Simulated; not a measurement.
**C2H3Cl3: single-point calculation**

System: C2H3Cl3 (1,1,2-trichloroethane), SMILES ClCC(Cl)Cl.
Method: CCSD(T)/6-31G*, RHF.

The geometry comes from this level: PBE0-D4/def2-TZVP.

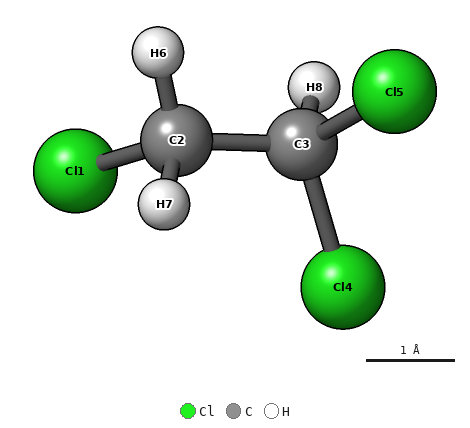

Fig. 1: The structure as given in the input (ball-and-stick view, seen at a tilt; atoms are numbered from 1 in the order of the input). Bond lengths as drawn: C–C 1.51 Å, C–Cl 1.76 to 1.78 Å and C–H 1.09 Å.

**The input**
```yaml
crystal:
  periodic: [false, false, false]
  atoms:
    - {symbol: Cl, position_ang: [-1.675740, -1.047510, 0.874310]}
    - {symbol: C, position_ang: [-0.760160, 0.199870, 0.011480]}
    - {symbol: C, position_ang: [0.694480, -0.183730, -0.121540]}
    - {symbol: Cl, position_ang: [1.509660, -0.229700, 1.442780]}
    - {symbol: Cl, position_ang: [1.472470, 0.987920, -1.205610]}
    - {symbol: H, position_ang: [-1.194200, 0.300290, -0.982150]}
    - {symbol: H, position_ang: [-0.857800, 1.138580, 0.554200]}
    - {symbol: H, position_ang: [0.811260, -1.165710, -0.573470]}
basis:
  gaussian:
    orbitals: "6-31G*"
    fitting:
      mean_field: def2-universal-jkfit
      correlation: cc-pVDZ-rifit.json
total_charge: 0
correlation:
  method: ccsd_t
scf:
  omitted_lower_state_checks: [cluster_reference, increment]
```

Run as:
```bash
dft run molecule.yaml --threads 1 --pin off --max-ram 3480MiB --events-out events.jsonl --progress --plain --runs-dir runs
```

**The program's output**
```
Functional definition: HF
  name "HF"
  exchange = exact_x
  correlation = 0
these checks for a lower state are left out or cut short: cluster_reference, increment
588 factors; integrals over basis functions are off by at most 7.8e-2 eV
382 factors; integrals over basis functions are off by at most 5.7e-1 eV
mean field evaluation 1: about -39615.4967 eV, gradient 2.6e1 eV
mean field evaluation 2: about -39616.9979 eV, gradient 1.6e1 eV
mean field evaluation 4: about -39617.5673 eV, gradient 5.3e-1 eV
mean field -39617.56977538 eV, -1455.9188354920 hartree, gradient 1.6e-6 eV, S^2 0.000000; 0 other end points of the search recorded, 0 dependent functions left out
17 core orbitals not correlated: weight in the atoms' cores, before any rotation towards them, 1.000 or more for the frozen orbitals, at most 0.000 for the correlated occupied ones
reference -39617.56977538 eV, -1455.9188354920 hartree; 16, 16 occupied and 60, 60 virtual orbitals, 382 factors
second order -17.79521484 eV of doubles, -0.00000000 eV of singles
cycle   1  -18.70424681 eV  change   -9.1e-1 eV  update   8.8e-2
cycle   2  -19.15226731 eV  change   -4.5e-1 eV  update   2.5e-2
cycle   3  -19.24137517 eV  change   -8.9e-2 eV  update   1.0e-2
cycle   4  -19.24142825 eV  change   -5.3e-5 eV  update   2.1e-3
cycle   5  -19.24216116 eV  change   -7.3e-4 eV  update   7.3e-4
cycle   6  -19.24213439 eV  change    2.7e-5 eV  update   2.1e-4
cycle   7  -19.24206034 eV  change    7.4e-5 eV  update   8.6e-5
cycle   8  -19.24207193 eV  change   -1.2e-5 eV  update   3.2e-5
perturbative correction -0.57210130 eV, -0.0210243350 hartree
Total energy: -39637.38394861 eV, -1456.6469929277 hartree
Checks for a lower state left out: cluster_reference, increment
```

**Key numbers**

- outcome: converged
- total energy: −1456.646993 hartree
- SCF energy: −1455.918835 hartree
- MP2 energy: −1456.572798 hartree
- CCSD energy: −1456.625969 hartree
- correlation energy: −0.728157 hartree
- (T) correction: −0.021024 hartree
- basis functions: 93
- T1 diagnostic: 0.008
- SCF solution under orbital rotations: stable
- hardware: 1 thread of Arm Neoverse V1, 24 GiB of memory available, shared host
- wall time: 7.8 s
- peak memory: 0.22 GiB
